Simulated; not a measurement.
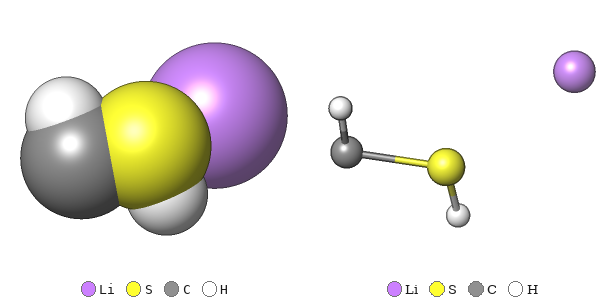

Both panels show the same species.

The species has charge −1 and is a spin singlet. The geometry was computed by an optimisation with PBE-D4/def2-SVPD. No frequency run is at hand to confirm it as a minimum.

Identify the structure.

The species is CH₂LiS⁻. Judged by distances it falls into 2 fragments: Li, CH2S. This geometry has C1 symmetry. Coordination: 1 S bent; 1 C bent.

Time and hardware: the calculation behind this (5 atoms in its input) needed 25 s on 2 threads of Arm Neoverse V1. The host was shared with other jobs. The program was a development build.
